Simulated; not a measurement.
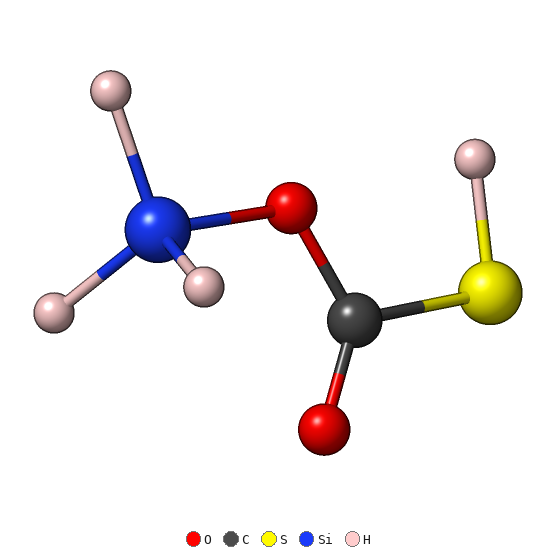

(Drawn from a calculation with the program.)

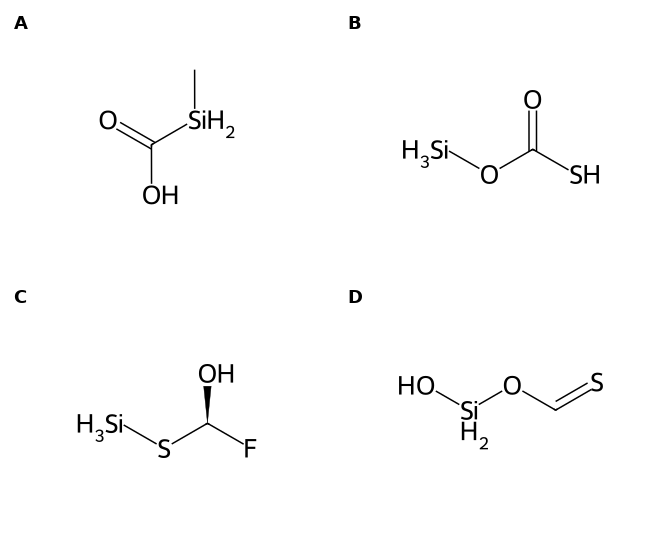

The first picture shows one of the molecules drawn in the second. Which?

Answer. B, `O=C(S)O[SiH3]`.

Timing: 4 timed runs behind this took 8.5 to 50 s of wall time each, on 4 threads of Arm Neoverse V1 or Arm Neoverse V2 (where recorded). Some shared hosts; development build.
